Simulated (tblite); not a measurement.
**C2H7MgNS (SMILES C[N](C)[Mg][SH]) at GFN2-xTB**

What is the vertical ionisation energy of C2H7MgNS at GFN2-xTB? Input form: a Python script.

Program for the calculation: tblite 0.8.0.

31 further runs of the same task are left out: 31 set aside as unsound or not needed.

**1. Starting point**

The species is C2H7MgNS (12 atoms), meant as a singlet with charge 0. As SMILES, `C[N](C)[Mg][SH]`. Geometry: relaxed at PBE0-D4/def2-TZVP.

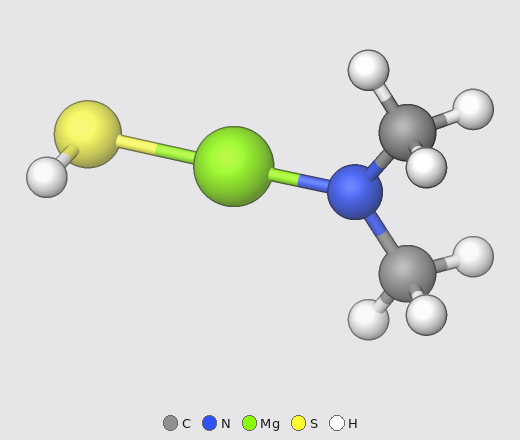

Viewed from a chosen angle; carbon grey, nitrogen blue, magnesium green, sulfur yellow, hydrogen white.

**2. Energy and gradient at GFN2-xTB**

script.py

```python
import json
import numpy as np
from tblite.interface import Calculator

symbols = ["C", "N", "C", "Mg", "S", "H", "H", "H", "H", "H", "H", "H"]
numbers = np.array([6, 7, 6, 12, 16, 1, 1, 1, 1, 1, 1, 1])
positions = np.array([
    [-0.965100, -0.942300, 0.791300],
    [0.028000, -0.225200, 0.035800],
    [1.332300, -0.799600, 0.235800],
    [-0.331300, 1.266300, -1.067200],
    [-0.771700, 3.050900, -2.431100],
    [-0.759900, -0.925100, 1.875400],
    [-1.024300, -2.005300, 0.501200],
    [-1.965300, -0.517600, 0.649700],
    [1.642600, -0.775900, 1.294500],
    [2.101100, -0.265000, -0.333500],
    [1.376800, -1.856200, -0.079300],
    [-0.586300, 3.939500, -1.438700],
]) / 0.52917721

calc = Calculator("GFN2-xTB", numbers, positions, charge=0, uhf=0)
calc.set("verbosity", 0)
calc.set("accuracy", 0.1)
calc.add("spin-polarization", 1.0)
result = calc.singlepoint()

print(f"Energy: {result.get('energy') * 27.211386:.8f} eV")
eps = np.atleast_2d(result.get("orbital-energies")) * 27.211386
occ = np.atleast_2d(result.get("orbital-occupations"))
filled = occ.sum(axis=0) if eps.shape[0] == 1 else occ[0]
homo = np.nonzero(filled > 0.5)[0].max()
print("  MO   occupation   energy/eV")
for i in range(max(0, homo - 4), min(eps.shape[1], homo + 5)):
    print(f"{i + 1:4d} {filled[i]:10.4f} {eps[0, i]:12.4f}")
mu = result.get("dipole") * 2.541746
print(f"dipole: {np.linalg.norm(mu):.4f} D, components " + " ".join(f"{c:.4f}" for c in mu))
q = result.get("charges")
g = result.get("gradient")
print("atom     charge      dE/dx        dE/dy        dE/dz   (Eh/bohr)")
for i, s in enumerate(symbols):
    print(f"{s:<2}{i + 1:<3} {q[i]:9.4f} {g[i, 0]:12.7f} {g[i, 1]:12.7f} {g[i, 2]:12.7f}")
print(f"gradient norm {np.linalg.norm(g):.6f} Eh/bohr")
out = {k: np.asarray(result.get(k)).tolist() for k in ("energy", "gradient", "charges", "dipole", "orbital-energies", "orbital-occupations")}
out.update(symbols=symbols, positions=(positions * 0.529177210903).tolist())
json.dump(out, open("results.json", "w"))
```

Started as:

```sh
$ python script.py
```

Output:

```text
Energy: -395.92997685 eV
  MO   occupation   energy/eV
  10     1.0000     -12.0863
  11     1.0000     -11.7526
  12     1.0000     -10.3143
  13     1.0000     -10.1004
  14     1.0000      -8.5599
  15     0.0000      -7.9265
  16     0.0000      -4.1187
  17     0.0000      -1.2759
  18     0.0000      -1.1610
dipole: 1.6195 D, components 0.3823 -0.0279 1.5735
atom     charge      dE/dx        dE/dy        dE/dz   (Eh/bohr)
C 1     -0.0241    0.0055887    0.0030009   -0.0031041
N 2     -0.3210    0.0003767   -0.0020974    0.0009429
C 3     -0.0241   -0.0067332    0.0022421   -0.0001349
Mg4      0.4761   -0.0015080    0.0058566   -0.0047355
S 5     -0.4151    0.0000634   -0.0062103   -0.0013217
H 6      0.0227   -0.0025001   -0.0011694    0.0003053
H 7      0.0233   -0.0021876   -0.0000882    0.0015382
H 8      0.0317   -0.0019322   -0.0024674    0.0023334
H 9      0.0226    0.0024760   -0.0008650   -0.0008971
H 10     0.0317    0.0030796   -0.0021362    0.0011097
H 11     0.0233    0.0026392    0.0002011    0.0003783
H 12     0.1528    0.0006375    0.0037331    0.0035854
gradient norm 0.017101 Eh/bohr
```

Wall time 0.45 s (1 thread of Intel Xeon at 2.50GHz (Skylake/Cascade Lake), shared host).

**3. The doublet cation, same level**

start.xyz

```xyz
12

C     -0.965100    -0.942300     0.791300
N      0.028000    -0.225200     0.035800
C      1.332300    -0.799600     0.235800
Mg    -0.331300     1.266300    -1.067200
S     -0.771700     3.050900    -2.431100
H     -0.759900    -0.925100     1.875400
H     -1.024300    -2.005300     0.501200
H     -1.965300    -0.517600     0.649700
H      1.642600    -0.775900     1.294500
H      2.101100    -0.265000    -0.333500
H      1.376800    -1.856200    -0.079300
H     -0.586300     3.939500    -1.438700
```

calc.py

```python
import json
import numpy as np
from tblite.interface import Calculator
from tblite.interface import symbols_to_numbers

symbols = list(map(str, np.loadtxt("start.xyz", skiprows=2, usecols=0, dtype=str, ndmin=1)))
numbers = np.array(symbols_to_numbers(symbols))
positions = np.loadtxt("start.xyz", skiprows=2, usecols=(1, 2, 3), ndmin=2) / 0.5291772

calculator = Calculator("GFN2-xTB", numbers, positions, charge=1, uhf=1)
calculator.set("verbosity", 0)
calculator.set("accuracy", 0.1)
calculator.add("spin-polarization", 1.0)
res = calculator.singlepoint()

print(f"Energy: {res.get('energy'):.8f} Eh")
eps = np.atleast_2d(res.get("orbital-energies")) * 27.211386
occ = np.atleast_2d(res.get("orbital-occupations"))
filled = occ.sum(axis=0) if eps.shape[0] == 1 else occ[0]
homo = np.nonzero(filled > 0.5)[0].max()
print("  MO   occupation   energy/eV")
for i in range(max(0, homo - 4), min(eps.shape[1], homo + 5)):
    print(f"{i + 1:4d} {filled[i]:10.4f} {eps[0, i]:12.4f}")
mu = res.get("dipole") * 2.541746
print(f"Dipole moment: {np.linalg.norm(mu):.4f} D, components " + " ".join(f"{c:.4f}" for c in mu))
q = res.get("charges")
g = res.get("gradient")
print("atom     charge      dE/dx        dE/dy        dE/dz   (Eh/bohr)")
for i, s in enumerate(symbols):
    print(f"{s:<2}{i + 1:<3} {q[i]:9.4f} {g[i, 0]:12.7f} {g[i, 1]:12.7f} {g[i, 2]:12.7f}")
print(f"gradient norm {np.linalg.norm(g):.6f} Eh/bohr")
out = {k: np.asarray(res.get(k)).tolist() for k in ("energy", "gradient", "charges", "dipole", "orbital-energies", "orbital-occupations")}
out.update(symbols=symbols, positions=(positions * 0.529177210903).tolist())
json.dump(out, open("results.json", "w"))
```

Started as:

```sh
$ python calc.py
```

Output:

```text
Energy: -14.11932158 Eh
  MO   occupation   energy/eV
  10     1.0000     -17.1548
  11     1.0000     -16.9126
  12     1.0000     -15.6255
  13     1.0000     -15.2733
  14     1.0000     -14.8325
  15     0.0000     -12.8155
  16     0.0000      -8.3934
  17     0.0000      -6.0016
  18     0.0000      -5.9869
Dipole moment: 2.4612 D, components -0.2807 2.3526 -0.6664
atom     charge      dE/dx        dE/dy        dE/dz   (Eh/bohr)
C 1     -0.0792    0.0029157   -0.0054791    0.0038818
N 2     -0.1123   -0.0082682    0.0341266   -0.0254910
C 3     -0.0792   -0.0001999   -0.0056701    0.0046297
Mg4      0.5014    0.0031236   -0.0135216    0.0094455
S 5     -0.1217   -0.0004358   -0.0003689   -0.0018944
H 6      0.1239   -0.0035794    0.0002148    0.0032974
H 7      0.1249   -0.0041731   -0.0022420   -0.0000001
H 8      0.0991   -0.0011340   -0.0034299    0.0029550
H 9      0.1239    0.0046304    0.0007214    0.0013138
H 10     0.0991    0.0027712   -0.0031673    0.0019989
H 11     0.1249    0.0039436   -0.0017490   -0.0019579
H 12     0.1952    0.0004059    0.0005651    0.0018213
gradient norm 0.049146 Eh/bohr
```

It took 0.35 s on 1 thread of Intel Xeon at 2.50GHz (Skylake/Cascade Lake), shared host.

**4. What came out**

At GFN2-xTB:

| quantity | value |
| --- | --- |
| singlet C2H7MgNS: total energy | -14.55016 Eh |
| singlet C2H7MgNS: dipole moment | 1.62 D |
| singlet C2H7MgNS: HOMO energy | -8.56 eV |
| singlet C2H7MgNS: LUMO energy | -7.93 eV |
| singlet C2H7MgNS: HOMO–LUMO gap | 0.63 eV |
| singlet C2H7MgNS: largest force on an atom | 0.395 eV/Å |
| doublet cation: total energy | -14.11932 Eh |
| doublet cation: HOMO energy (as the program lists it) | -14.83 eV |
| doublet cation: LUMO energy (as the program lists it) | -12.82 eV |
| doublet cation: largest force on an atom | 2.231 eV/Å |
| vertical ionisation energy (to the doublet cation) | 11.724 eV |

Removing an electron at fixed nuclei costs 11.72 eV (1131 kJ/mol). The largest force (singlet C2H7MgNS) is 0.39 eV/Å: the shape isn't a stationary point for this species at this level. No empirical shift is applied, and without it xTB methods put this difference several eV too high.
